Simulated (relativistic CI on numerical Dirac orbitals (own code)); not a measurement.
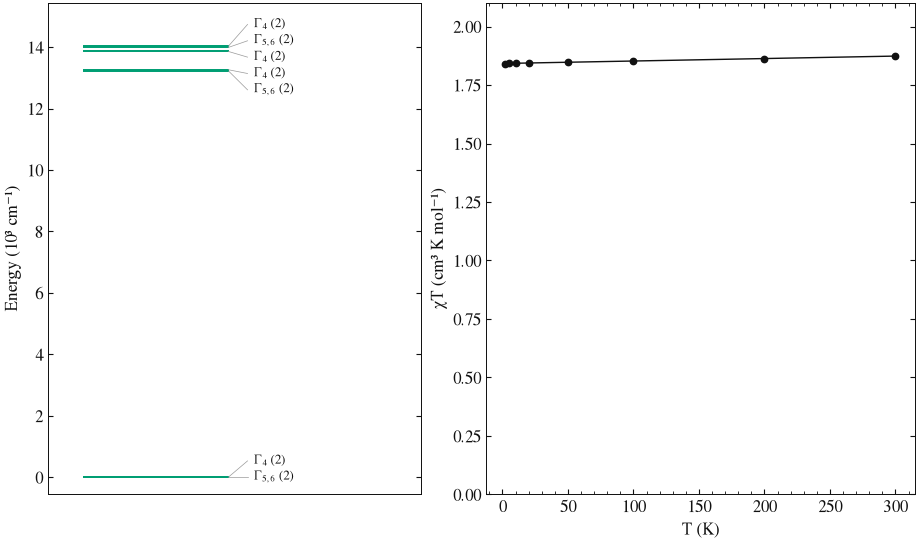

V²⁺ (3d³) in a field of D3d symmetry with 10Dq = 19,800, Dσ = 330, Dτ = 0 cm⁻¹. Labels give the double-group representation and, in brackets, the degeneracy; the lowest 7 of 60 levels are drawn. Level of the calculation: relativistic configuration interaction, KLI exchange-only orbitals, Breit term, model QED, valence Slater integrals scaled by 0.75 (in-house radial CI code). One open-shell configuration in a parametric field without covalency; powder susceptibility by Van Vleck's formula.

Describe the ground state and the magnetism.

Answer. The free ion's lowest level is ⁴F₃/₂. The ground level is Γ₅,₆, a Kramers doublet, with total spin S = 1.50 (from expectation values); its principal g values, for an effective spin of 1/2, are 0.00, 0.00 and 5.94. The next level lies at 0.25 cm⁻¹ (Γ₄). The field lowers the ground state by 23,500 cm⁻¹ against the free ion. χT is 1.84 cm³ K mol⁻¹ at 2 K, 1.85 at 50 K and 1.87 at 300 K, an effective moment of 3.87 μB at room temperature.

Known limits: the configuration is the one typed, which at low charge need not be the free ion's ground configuration.
